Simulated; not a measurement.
The system is 1T-HfS2 bilayer, AA.

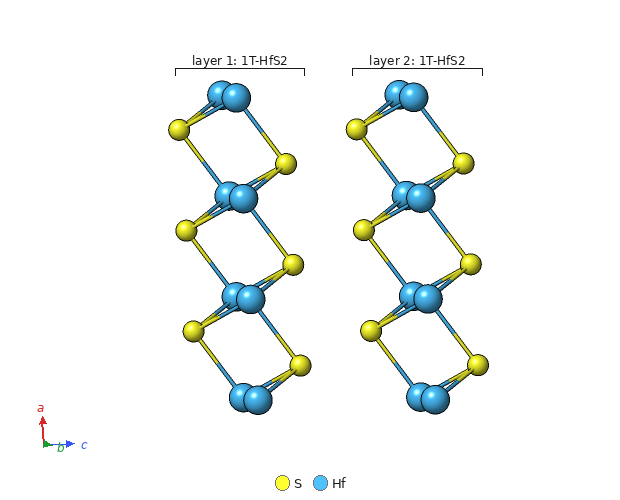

The structure (sulfur yellow, hafnium blue). 3×1×1 cells are drawn. Some periodic images of atoms are drawn too.

The cell holds 6 atoms: 4 S and 2 Hf. Cell: a = 3.432 Å, b = 3.432 Å, c = 26.344 Å, α = 90.0°, β = 90.0°, γ = 120.0°. Regions: layer 1: 1T-HfS2, 3 atoms (2 S and 1 Hf); layer 2: 1T-HfS2, 3 atoms (2 S and 1 Hf). Vacuum lies along c.

```xyz
6
Lattice="3.4318 0.0000 0.0000 -1.7159 2.9721 0.0000 0.0000 0.0000 26.3441" Properties=species:S:1:pos:R:3
S     1.7159    0.9907    9.0000
Hf    0.0000    0.0000   10.5034
S     0.0000    1.9814   12.0001
S     1.7159    0.9907   14.3439
Hf    0.0000    0.0000   15.8407
S     0.0000    1.9814   17.3441
```

Computed with an electronic-structure code: plane-wave DFT, RPBE-D3(BJ), built-in PAW. Run with cutoff 420 eV, 18×18×1 k-mesh, smearing width 0.05 eV, 2 layers, stack 1T-HfS2 bilayer (AA). Semilocal functionals give gaps that are too small, and excitons are not included. Spin-orbit coupling is left out, which matters for the bands of elements this heavy. RPBE with D3(BJ) overbinds, and the relaxed cell is some per cent too small.

**Question.** Predict the electronic bands.

The 76 valence electrons fill 38 bands exactly, which allows a gap. The path shows an indirect gap of 0.50 eV (valence top at Γ, conduction bottom at M). The least direct gap is 1.49 eV.

The electronic bands at the labelled points (eV, zero at the Fermi level of the run, which the smearing sets inside the gap):

| point | band 35 | band 36 | band 37 | band 38 | band 39 | band 40 | band 41 | band 42 |
| --- | --- | --- | --- | --- | --- | --- | --- | --- |
| Γ | -0.48 | -0.48 | -0.23 | -0.23 | 1.68 | 1.68 | 1.75 | 1.75 |
| M | -2.52 | -1.64 | -1.50 | -1.22 | 0.28 | 0.39 | 4.41 | 4.43 |
| K | -2.79 | -2.53 | -2.53 | -2.27 | 2.78 | 2.93 | 2.96 | 2.96 |
| Γ | -0.48 | -0.48 | -0.23 | -0.23 | 1.68 | 1.68 | 1.75 | 1.75 |

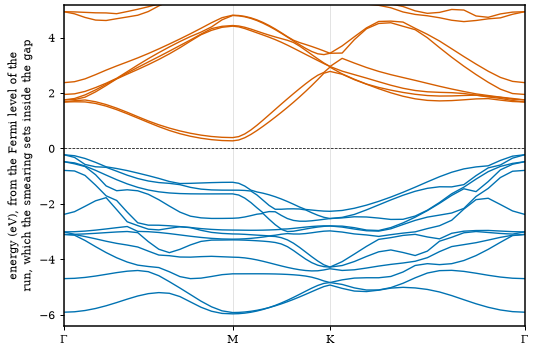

Electronic bands along the path; lines of filled and empty bands in two colours.

Measured cost of this study's runs, whether or not they are used above (RPBE-D3(BJ), HfS2, 6 atoms, cutoff 420 eV), all on 4 threads of Arm Neoverse N1, shared host:

| run | k-mesh | runs | wall time |
| --- | --- | --- | --- |
| cell relaxation | 12×12×1 | 1 | 3 min |
| SCF, bands and DOS | 18×18×1 | 2 | 59 to 65 s each |
| SCF and bands | 18×18×1 | 4 | 46 to 47 s each |
| relaxation of atoms | 12×12×1 | 2 | 34 to 35 s each |
| SCF and bands (altered settings) | 18×18×1 | 1 | 46 s |

[Logs are printed without paths, hosts, clocks, repeated set-up lines and the standing remarks that a program may print on its own settings, such as how far it seeks lower states.]

[Hosts, paths, dates, database ids (printed as entryN), source tags and the programs' standing remarks are cut or masked in the printed files.]

[Maps of the electrostatic potential energy from the program leave out the sawtooth potential of an applied field or a dipole correction, so their vacuum need not be flat; planar profiles and work functions include it.]
